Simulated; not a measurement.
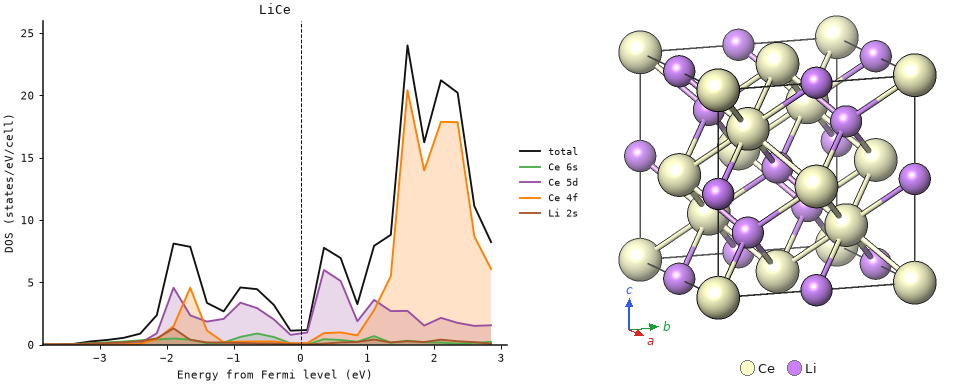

Density of states, beside the structure. Energies are counted from the Fermi level. The partial curves are projected on Löwdin-orthogonalised atomic shells.

System: LiCe, space group Fd-3m, 4 atoms in the cell, a structure borrowed from another compound; a = 5.14 Å, b = 5.14 Å, c = 5.14 Å, α = 60.00°, β = 60.00°, γ = 60.00°.

Level of theory: DFT with PBE, PAW plane waves, Ueff = 2.94 eV on Ce f, spin-polarised, 6×6×6 k mesh, Fermi-Dirac smearing of 0.1 eV.

Q: Metal or insulator, and how many states lie at the Fermi level?

A: It is a metal. The density of states at the Fermi level isn't well fixed here: it changes fast, and within 0.3 eV it runs from 1.1 to 6.4 per eV and cell.

Q: Where is the centre of the Ce 4f band?

A: Over the range shown, the centre of the Ce 4f weight lies 1.7 eV above the Fermi level, and about 10 % of the shell is filled.

The run may have settled in a state above the lowest, so this need not be the ground state. The structure was built from a prototype or by substitution, so it need not be a known phase.

Timing: the run behind this (4 atoms in its input) took 48 s of wall time on one thread (processor not recorded). The program was a development build.
